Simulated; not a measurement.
**Run report: SiPH3Cl3F, molecular dynamics (part 1 of 4)**

- system: SiPH3Cl3F
- method: RKS PBE0/def2-SVP

It belongs to a series of runs on one base structure; here: dynamics from the highest image of the converged band. Figures and captions count atoms from 1; the log counts them from 0 in places.

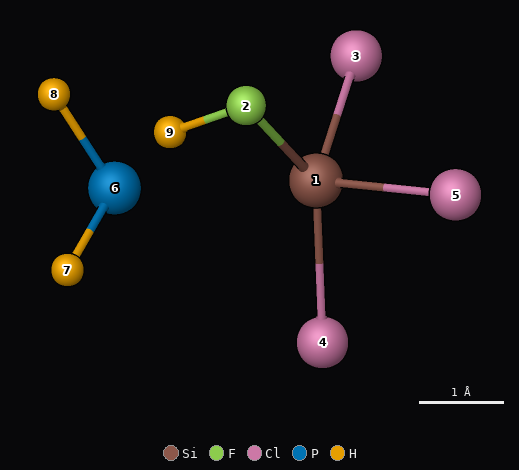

The structure as given in the input (ball-and-stick view, seen at a tilt; atoms are numbered from 1 in the order of the input). Bond lengths as drawn: Cl–Si 2.05 to 2.09 Å, F–H 1.14 Å, F–Si 1.86 Å and H–P 1.43 to 1.44 Å.

The input:
```yaml
crystal:
  periodic: [false, false, false]
  atoms:
    - { symbol: Si, position_ang: [-0.293206, -0.192622, -0.175597] }
    - { symbol: F, position_ang: [-0.528688, -1.517334, 1.112764] }
    - { symbol: Cl, position_ang: [1.15972, 1.020992, 0.604617] }
    - { symbol: Cl, position_ang: [-1.361817, 0.641589, -1.760073] }
    - { symbol: Cl, position_ang: [0.734005, -1.610853, -1.288545] }
    - { symbol: P, position_ang: [-2.112994, 0.794813, 1.229077] }
    - { symbol: H, position_ang: [-3.25768, 0.023817, 0.870479] }
    - { symbol: H, position_ang: [-2.024543, 0.30591, 2.576551] }
    - { symbol: H, position_ang: [-1.352598, -0.77841, 1.405526] }
basis:
  gaussian: { orbitals: def2-SVP }
hamiltonian:
  xc: pbe0
md:
  timestep: 0.5
  n_steps: 200
  ensemble: nve
  temperature: 100.0
  initial_velocities: maxwell_boltzmann
  seed: 7560
```

Machine: 4 threads of Intel Xeon (Emerald Rapids), 192 GiB of memory available, shared host.

Run as:
```bash
dft run input.yaml --threads 4 --pin off --max-ram 5120MiB --backend cpu --events-out ev --progress --plain --runs-dir out
```

The program's output:
```
Engine: dft, x86_64-unknown-linux-gnu
Functional definition: PBE0
  parameter a = 0.25
  parameter kappa = 0.804
  parameter beta = 0.06672455060314922
  exchange = (1 - a)*pbe_x(kappa = kappa, mu = beta*pi^2/3) + a*exact_x
  correlation = pbe_c(beta = beta)
1174 factors; integrals over basis functions are off by at most 2.9e-4 eV
mean field evaluation 1: about -57460.1328 eV, gradient 2.8e1 eV
mean field evaluation 2: about -57458.7108 eV, gradient 4.0e1 eV
mean field evaluation 4: about -57461.6947 eV, gradient 1.4e0 eV
mean field evaluation 8: about -57461.7010 eV, gradient 1.5e-2 eV
mean field -57461.70101152 eV, -2111.6785632335 hartree, gradient 4.9e-5 eV, S^2 0.000000; 0 other end points of the search recorded, 0 dependent functions left out
the calculation of the forces begins
reference -57461.70103400 eV, -2111.6785640597 hartree; 46, 46 occupied and 73, 73 virtual orbitals, 1174 factors
md step     0: t =     0.00 fs  T =   100.0 K  F+E_penalty+E_count = -57461.70101152 eV  E_kin = 0.090482 eV  conserved = -57461.61052952 eV  (24 SCF iters)
these checks for a lower state are left out or cut short: starts, cluster_reference, orbital_swaps, neighbouring_geometries, increment
1174 factors; integrals over basis functions are off by at most 2.9e-4 eV
mean field evaluation 16: about -57461.7004 eV, gradient 4.6e-1 eV
mean field -57461.70116901 eV, -2111.6785690213 hartree, gradient 1.4e-5 eV, S^2 0.000000; 0 other end points of the search recorded, 0 dependent functions left out
the calculation of the forces begins
reference -57461.70119148 eV, -2111.6785698469 hartree; 46, 46 occupied and 73, 73 virtual orbitals, 1174 factors
md step     1: t =     0.50 fs  T =   100.2 K  F+E_penalty+E_count = -57461.70116901 eV  E_kin = 0.090641 eV  conserved = -57461.61052815 eV  (24 SCF iters)
[... from here on the SCF iterations and repeated set-up lines of each step are left out, up to the last step ...]
md step     2: t =     1.00 fs  T =    99.9 K  F+E_penalty+E_count = -57461.70091610 eV  E_kin = 0.090393 eV  conserved = -57461.61052291 eV  (24 SCF iters)
md step     3: t =     1.50 fs  T =    99.3 K  F+E_penalty+E_count = -57461.70034150 eV  E_kin = 0.089827 eV  conserved = -57461.61051427 eV  (24 SCF iters)
md step     4: t =     2.00 fs  T =    98.5 K  F+E_penalty+E_count = -57461.69958540 eV  E_kin = 0.089082 eV  conserved = -57461.61050372 eV  (23 SCF iters)
md step     5: t =     2.50 fs  T =    97.6 K  F+E_penalty+E_count = -57461.69882178 eV  E_kin = 0.088330 eV  conserved = -57461.61049226 eV  (26 SCF iters)
md step     6: t =     3.00 fs  T =    97.0 K  F+E_penalty+E_count = -57461.69823968 eV  E_kin = 0.087758 eV  conserved = -57461.61048122 eV  (26 SCF iters)
md step     7: t =     3.50 fs  T =    96.8 K  F+E_penalty+E_count = -57461.69802254 eV  E_kin = 0.087551 eV  conserved = -57461.61047179 eV  (26 SCF iters)
md step     8: t =     4.00 fs  T =    97.1 K  F+E_penalty+E_count = -57461.69832945 eV  E_kin = 0.087864 eV  conserved = -57461.61046505 eV  (26 SCF iters)
md step     9: t =     4.50 fs  T =    98.2 K  F+E_penalty+E_count = -57461.69927942 eV  E_kin = 0.088818 eV  conserved = -57461.61046167 eV  (26 SCF iters)
md step    10: t =     5.00 fs  T =   100.0 K  F+E_penalty+E_count = -57461.70094030 eV  E_kin = 0.090478 eV  conserved = -57461.61046225 eV  (26 SCF iters)
md step    11: t =     5.50 fs  T =   102.6 K  F+E_penalty+E_count = -57461.70332171 eV  E_kin = 0.092855 eV  conserved = -57461.61046708 eV  (26 SCF iters)
md step    12: t =     6.00 fs  T =   106.0 K  F+E_penalty+E_count = -57461.70637261 eV  E_kin = 0.095897 eV  conserved = -57461.61047604 eV  (26 SCF iters)
md step    13: t =     6.50 fs  T =   110.0 K  F+E_penalty+E_count = -57461.70998403 eV  E_kin = 0.099495 eV  conserved = -57461.61048881 eV  (26 SCF iters)
md step    14: t =     7.00 fs  T =   114.4 K  F+E_penalty+E_count = -57461.71399763 eV  E_kin = 0.103493 eV  conserved = -57461.61050466 eV  (25 SCF iters)
md step    15: t =     7.50 fs  T =   119.0 K  F+E_penalty+E_count = -57461.71822190 eV  E_kin = 0.107701 eV  conserved = -57461.61052135 eV  (25 SCF iters)
md step    16: t =     8.00 fs  T =   123.7 K  F+E_penalty+E_count = -57461.72246282 eV  E_kin = 0.111927 eV  conserved = -57461.61053623 eV  (26 SCF iters)
md step    17: t =     8.50 fs  T =   128.2 K  F+E_penalty+E_count = -57461.72656732 eV  E_kin = 0.116022 eV  conserved = -57461.61054536 eV  (26 SCF iters)
md step    18: t =     9.00 fs  T =   132.6 K  F+E_penalty+E_count = -57461.73048105 eV  E_kin = 0.119937 eV  conserved = -57461.61054434 eV  (25 SCF iters)
md step    19: t =     9.50 fs  T =   136.8 K  F+E_penalty+E_count = -57461.73430787 eV  E_kin = 0.123777 eV  conserved = -57461.61053047 eV  (26 SCF iters)
md step    20: t =    10.00 fs  T =   141.3 K  F+E_penalty+E_count = -57461.73834400 eV  E_kin = 0.127840 eV  conserved = -57461.61050440 eV  (25 SCF iters)
md step    21: t =    10.50 fs  T =   146.5 K  F+E_penalty+E_count = -57461.74305494 eV  E_kin = 0.132582 eV  conserved = -57461.61047306 eV  (26 SCF iters)
md step    22: t =    11.00 fs  T =   153.1 K  F+E_penalty+E_count = -57461.74896527 eV  E_kin = 0.138517 eV  conserved = -57461.61044840 eV  (26 SCF iters)
md step    23: t =    11.50 fs  T =   161.4 K  F+E_penalty+E_count = -57461.75647403 eV  E_kin = 0.146030 eV  conserved = -57461.61044413 eV  (26 SCF iters)
md step    24: t =    12.00 fs  T =   171.5 K  F+E_penalty+E_count = -57461.76565351 eV  E_kin = 0.155185 eV  conserved = -57461.61046871 eV  (26 SCF iters)
md step    25: t =    12.50 fs  T =   183.0 K  F+E_penalty+E_count = -57461.77612927 eV  E_kin = 0.165609 eV  conserved = -57461.61052021 eV  (24 SCF iters)
md step    26: t =    13.00 fs  T =   195.1 K  F+E_penalty+E_count = -57461.78711773 eV  E_kin = 0.176532 eV  conserved = -57461.61058582 eV  (23 SCF iters)
md step    27: t =    13.50 fs  T =   206.6 K  F+E_penalty+E_count = -57461.79762580 eV  E_kin = 0.186979 eV  conserved = -57461.61064697 eV  (25 SCF iters)
md step    28: t =    14.00 fs  T =   216.7 K  F+E_penalty+E_count = -57461.80673523 eV  E_kin = 0.196048 eV  conserved = -57461.61068701 eV  (25 SCF iters)
md step    29: t =    14.50 fs  T =   224.5 K  F+E_penalty+E_count = -57461.81385780 eV  E_kin = 0.203161 eV  conserved = -57461.61069695 eV  (25 SCF iters)
md step    30: t =    15.00 fs  T =   230.1 K  F+E_penalty+E_count = -57461.81887515 eV  E_kin = 0.208198 eV  conserved = -57461.61067689 eV  (25 SCF iters)
md step    31: t =    15.50 fs  T =   233.8 K  F+E_penalty+E_count = -57461.82213893 eV  E_kin = 0.211505 eV  conserved = -57461.61063425 eV  (25 SCF iters)
md step    32: t =    16.00 fs  T =   236.3 K  F+E_penalty+E_count = -57461.82435857 eV  E_kin = 0.213779 eV  conserved = -57461.61057954 eV  (25 SCF iters)
md step    33: t =    16.50 fs  T =   238.6 K  F+E_penalty+E_count = -57461.82643055 eV  E_kin = 0.215906 eV  conserved = -57461.61052465 eV  (24 SCF iters)
md step    34: t =    17.00 fs  T =   241.8 K  F+E_penalty+E_count = -57461.82925050 eV  E_kin = 0.218770 eV  conserved = -57461.61048020 eV  (25 SCF iters)
md step    35: t =    17.50 fs  T =   246.6 K  F+E_penalty+E_count = -57461.83354067 eV  E_kin = 0.223086 eV  conserved = -57461.61045512 eV  (26 SCF iters)
md step    36: t =    18.00 fs  T =   253.4 K  F+E_penalty+E_count = -57461.83970680 eV  E_kin = 0.229251 eV  conserved = -57461.61045597 eV  (25 SCF iters)
md step    37: t =    18.50 fs  T =   262.2 K  F+E_penalty+E_count = -57461.84773742 eV  E_kin = 0.237252 eV  conserved = -57461.61048577 eV  (26 SCF iters)
md step    38: t =    19.00 fs  T =   272.6 K  F+E_penalty+E_count = -57461.85716611 eV  E_kin = 0.246624 eV  conserved = -57461.61054171 eV  (26 SCF iters)
md step    39: t =    19.50 fs  T =   283.5 K  F+E_penalty+E_count = -57461.86712999 eV  E_kin = 0.256518 eV  conserved = -57461.61061226 eV  (25 SCF iters)
md step    40: t =    20.00 fs  T =   293.9 K  F+E_penalty+E_count = -57461.87656431 eV  E_kin = 0.265888 eV  conserved = -57461.61067594 eV  (26 SCF iters)
md step    41: t =    20.50 fs  T =   302.6 K  F+E_penalty+E_count = -57461.88454730 eV  E_kin = 0.273843 eV  conserved = -57461.61070417 eV  (26 SCF iters)
md step    42: t =    21.00 fs  T =   309.5 K  F+E_penalty+E_count = -57461.89073618 eV  E_kin = 0.280063 eV  conserved = -57461.61067291 eV  (26 SCF iters)
md step    43: t =    21.50 fs  T =   315.1 K  F+E_penalty+E_count = -57461.89571241 eV  E_kin = 0.285132 eV  conserved = -57461.61058047 eV  (25 SCF iters)
md step    44: t =    22.00 fs  T =   321.1 K  F+E_penalty+E_count = -57461.90097013 eV  E_kin = 0.290509 eV  conserved = -57461.61046148 eV  (25 SCF iters)
md step    45: t =    22.50 fs  T =   329.3 K  F+E_penalty+E_count = -57461.90836627 eV  E_kin = 0.297989 eV  conserved = -57461.61037698 eV  (26 SCF iters)
md step    46: t =    23.00 fs  T =   341.3 K  F+E_penalty+E_count = -57461.91919164 eV  E_kin = 0.308812 eV  conserved = -57461.61037980 eV  (26 SCF iters)
md step    47: t =    23.50 fs  T =   356.9 K  F+E_penalty+E_count = -57461.93339356 eV  E_kin = 0.322919 eV  conserved = -57461.61047468 eV  (26 SCF iters)
md step    48: t =    24.00 fs  T =   374.6 K  F+E_penalty+E_count = -57461.94951512 eV  E_kin = 0.338903 eV  conserved = -57461.61061215 eV  (25 SCF iters)
md step    49: t =    24.50 fs  T =   392.0 K  F+E_penalty+E_count = -57461.96543966 eV  E_kin = 0.354718 eV  conserved = -57461.61072158 eV  (25 SCF iters)
md step    50: t =    25.00 fs  T =   407.5 K  F+E_penalty+E_count = -57461.97945844 eV  E_kin = 0.368704 eV  conserved = -57461.61075463 eV  (26 SCF iters)
md step    51: t =    25.50 fs  T =   420.3 K  F+E_penalty+E_count = -57461.99102121 eV  E_kin = 0.380315 eV  conserved = -57461.61070588 eV  (26 SCF iters)
md step    52: t =    26.00 fs  T =   431.3 K  F+E_penalty+E_count = -57462.00084629 eV  E_kin = 0.390241 eV  conserved = -57461.61060491 eV  (25 SCF iters)
md step    53: t =    26.50 fs  T =   442.1 K  F+E_penalty+E_count = -57462.01048344 eV  E_kin = 0.399988 eV  conserved = -57461.61049563 eV  (26 SCF iters)
md step    54: t =    27.00 fs  T =   454.5 K  F+E_penalty+E_count = -57462.02163086 eV  E_kin = 0.411212 eV  conserved = -57461.61041890 eV  (23 SCF iters)
md step    55: t =    27.50 fs  T =   469.8 K  F+E_penalty+E_count = -57462.03548554 eV  E_kin = 0.425083 eV  conserved = -57461.61040260 eV  (23 SCF iters)
md step    56: t =    28.00 fs  T =   488.3 K  F+E_penalty+E_count = -57462.05229735 eV  E_kin = 0.441840 eV  conserved = -57461.61045702 eV  (26 SCF iters)
md step    57: t =    28.50 fs  T =   509.1 K  F+E_penalty+E_count = -57462.07120924 eV  E_kin = 0.460637 eV  conserved = -57461.61057210 eV  (26 SCF iters)
md step    58: t =    29.00 fs  T =   530.2 K  F+E_penalty+E_count = -57462.09042725 eV  E_kin = 0.479711 eV  conserved = -57461.61071630 eV  (26 SCF iters)
md step    59: t =    29.50 fs  T =   549.2 K  F+E_penalty+E_count = -57462.10773681 eV  E_kin = 0.496897 eV  conserved = -57461.61084005 eV  (26 SCF iters)
md step    60: t =    30.00 fs  T =   564.1 K  F+E_penalty+E_count = -57462.12130278 eV  E_kin = 0.510417 eV  conserved = -57461.61088534 eV  (26 SCF iters)
md step    61: t =    30.50 fs  T =   574.4 K  F+E_penalty+E_count = -57462.13053867 eV  E_kin = 0.519721 eV  conserved = -57461.61081801 eV  (26 SCF iters)
md step    62: t =    31.00 fs  T =   581.3 K  F+E_penalty+E_count = -57462.13659262 eV  E_kin = 0.525934 eV  conserved = -57461.61065849 eV  (25 SCF iters)
md step    63: t =    31.50 fs  T =   587.4 K  F+E_penalty+E_count = -57462.14198433 eV  E_kin = 0.531494 eV  conserved = -57461.61049005 eV  (25 SCF iters)
md step    64: t =    32.00 fs  T =   595.6 K  F+E_penalty+E_count = -57462.14931784 eV  E_kin = 0.538903 eV  conserved = -57461.61041469 eV  (26 SCF iters)
md step    65: t =    32.50 fs  T =   607.0 K  F+E_penalty+E_count = -57462.15974838 eV  E_kin = 0.549269 eV  conserved = -57461.61047940 eV  (23 SCF iters)
md step    66: t =    33.00 fs  T =   620.7 K  F+E_penalty+E_count = -57462.17228914 eV  E_kin = 0.561651 eV  conserved = -57461.61063796 eV  (25 SCF iters)
md step    67: t =    33.50 fs  T =   634.1 K  F+E_penalty+E_count = -57462.18450276 eV  E_kin = 0.573714 eV  conserved = -57461.61078848 eV  (25 SCF iters)
md step    68: t =    34.00 fs  T =   644.5 K  F+E_penalty+E_count = -57462.19403276 eV  E_kin = 0.583185 eV  conserved = -57461.61084814 eV  (25 SCF iters)
md step    69: t =    34.50 fs  T =   651.1 K  F+E_penalty+E_count = -57462.19988326 eV  E_kin = 0.589086 eV  conserved = -57461.61079742 eV  (25 SCF iters)
md step    70: t =    35.00 fs  T =   654.4 K  F+E_penalty+E_count = -57462.20276448 eV  E_kin = 0.592092 eV  conserved = -57461.61067253 eV  (24 SCF iters)
md step    71: t =    35.50 fs  T =   656.5 K  F+E_penalty+E_count = -57462.20457104 eV  E_kin = 0.594038 eV  conserved = -57461.61053263 eV  (25 SCF iters)
md step    72: t =    36.00 fs  T =   659.8 K  F+E_penalty+E_count = -57462.20746690 eV  E_kin = 0.597035 eV  conserved = -57461.61043222 eV  (24 SCF iters)
md step    73: t =    36.50 fs  T =   666.0 K  F+E_penalty+E_count = -57462.21301872 eV  E_kin = 0.602612 eV  conserved = -57461.61040646 eV  (24 SCF iters)
md step    74: t =    37.00 fs  T =   675.4 K  F+E_penalty+E_count = -57462.22162551 eV  E_kin = 0.611159 eV  conserved = -57461.61046657 eV  (25 SCF iters)
md step    75: t =    37.50 fs  T =   687.2 K  F+E_penalty+E_count = -57462.23234392 eV  E_kin = 0.621748 eV  conserved = -57461.61059631 eV  (25 SCF iters)
md step    76: t =    38.00 fs  T =   698.9 K  F+E_penalty+E_count = -57462.24316249 eV  E_kin = 0.632412 eV  conserved = -57461.61075041 eV  (27 SCF iters)
md step    77: t =    38.50 fs  T =   708.3 K  F+E_penalty+E_count = -57462.25174076 eV  E_kin = 0.640881 eV  conserved = -57461.61085963 eV  (27 SCF iters)
md step    78: t =    39.00 fs  T =   713.6 K  F+E_penalty+E_count = -57462.25650005 eV  E_kin = 0.645646 eV  conserved = -57461.61085433 eV  (25 SCF iters)
md step    79: t =    39.50 fs  T =   715.0 K  F+E_penalty+E_count = -57462.25766963 eV  E_kin = 0.646960 eV  conserved = -57461.61070921 eV  (24 SCF iters)
md step    80: t =    40.00 fs  T =   715.2 K  F+E_penalty+E_count = -57462.25760455 eV  E_kin = 0.647121 eV  conserved = -57461.61048387 eV  (25 SCF iters)
md step    81: t =    40.50 fs  T =   717.8 K  F+E_penalty+E_count = -57462.25981271 eV  E_kin = 0.649503 eV  conserved = -57461.61030994 eV  (22 SCF iters)
md step    82: t =    41.00 fs  T =   725.7 K  F+E_penalty+E_count = -57462.26695778 eV  E_kin = 0.656656 eV  conserved = -57461.61030178 eV  (22 SCF iters)
md step    83: t =    41.50 fs  T =   739.0 K  F+E_penalty+E_count = -57462.27916147 eV  E_kin = 0.668699 eV  conserved = -57461.61046242 eV  (24 SCF iters)
md step    84: t =    42.00 fs  T =   755.2 K  F+E_penalty+E_count = -57462.29396770 eV  E_kin = 0.683288 eV  conserved = -57461.61068009 eV  (24 SCF iters)
md step    85: t =    42.50 fs  T =   770.5 K  F+E_penalty+E_count = -57462.30800384 eV  E_kin = 0.697182 eV  conserved = -57461.61082184 eV  (27 SCF iters)
md step    86: t =    43.00 fs  T =   782.7 K  F+E_penalty+E_count = -57462.31899646 eV  E_kin = 0.708172 eV  conserved = -57461.61082495 eV  (27 SCF iters)
md step    87: t =    43.50 fs  T =   791.4 K  F+E_penalty+E_count = -57462.32678501 eV  E_kin = 0.716072 eV  conserved = -57461.61071338 eV  (27 SCF iters)
md step    88: t =    44.00 fs  T =   798.5 K  F+E_penalty+E_count = -57462.33301519 eV  E_kin = 0.722456 eV  conserved = -57461.61055894 eV  (27 SCF iters)
md step    89: t =    44.50 fs  T =   806.4 K  F+E_penalty+E_count = -57462.34005214 eV  E_kin = 0.729616 eV  conserved = -57461.61043586 eV  (24 SCF iters)
md step    90: t =    45.00 fs  T =   817.2 K  F+E_penalty+E_count = -57462.34981049 eV  E_kin = 0.739417 eV  conserved = -57461.61039394 eV  (23 SCF iters)
md step    91: t =    45.50 fs  T =   831.6 K  F+E_penalty+E_count = -57462.36294137 eV  E_kin = 0.752490 eV  conserved = -57461.61045160 eV  (24 SCF iters)
md step    92: t =    46.00 fs  T =   848.7 K  F+E_penalty+E_count = -57462.37854227 eV  E_kin = 0.767951 eV  conserved = -57461.61059139 eV  (24 SCF iters)
md step    93: t =    46.50 fs  T =   866.1 K  F+E_penalty+E_count = -57462.39444649 eV  E_kin = 0.783686 eV  conserved = -57461.61076058 eV  (27 SCF iters)
md step    94: t =    47.00 fs  T =   881.1 K  F+E_penalty+E_count = -57462.40807872 eV  E_kin = 0.797199 eV  conserved = -57461.61088000 eV  (27 SCF iters)
md step    95: t =    47.50 fs  T =   891.7 K  F+E_penalty+E_count = -57462.41770960 eV  E_kin = 0.806838 eV  conserved = -57461.61087112 eV  (27 SCF iters)
md step    96: t =    48.00 fs  T =   898.4 K  F+E_penalty+E_count = -57462.42362531 eV  E_kin = 0.812915 eV  conserved = -57461.61071075 eV  (27 SCF iters)
md step    97: t =    48.50 fs  T =   904.0 K  F+E_penalty+E_count = -57462.42840159 eV  E_kin = 0.817926 eV  conserved = -57461.61047575 eV  (27 SCF iters)
md step    98: t =    49.00 fs  T =   912.2 K  F+E_penalty+E_count = -57462.43567587 eV  E_kin = 0.825359 eV  conserved = -57461.61031732 eV  (24 SCF iters)
md step    99: t =    49.50 fs  T =   925.6 K  F+E_penalty+E_count = -57462.44785980 eV  E_kin = 0.837507 eV  conserved = -57461.61035261 eV  (23 SCF iters)
md step   100: t =    50.00 fs  T =   943.7 K  F+E_penalty+E_count = -57462.46440988 eV  E_kin = 0.853848 eV  conserved = -57461.61056149 eV  (26 SCF iters)
md step   101: t =    50.50 fs  T =   963.0 K  F+E_penalty+E_count = -57462.48212690 eV  E_kin = 0.871324 eV  conserved = -57461.61080335 eV  (27 SCF iters)
md step   102: t =    51.00 fs  T =   979.5 K  F+E_penalty+E_count = -57462.49724866 eV  E_kin = 0.886314 eV  conserved = -57461.61093475 eV  (27 SCF iters)
md step   103: t =    51.50 fs  T =   991.1 K  F+E_penalty+E_count = -57462.50764382 eV  E_kin = 0.896741 eV  conserved = -57461.61090321 eV  (27 SCF iters)
md step   104: t =    52.00 fs  T =   997.9 K  F+E_penalty+E_count = -57462.51367807 eV  E_kin = 0.902925 eV  conserved = -57461.61075305 eV  (27 SCF iters)
md step   105: t =    52.50 fs  T =  1002.4 K  F+E_penalty+E_count = -57462.51760135 eV  E_kin = 0.907029 eV  conserved = -57461.61057227 eV  (27 SCF iters)
```

The PBE0/def2-SVP dynamics run behind this (9 atoms in its input) took 5 min on 4 threads of Intel Xeon Platinum 8559C (Emerald Rapids). The machine was shared, so the time is rough. The program was a development build.
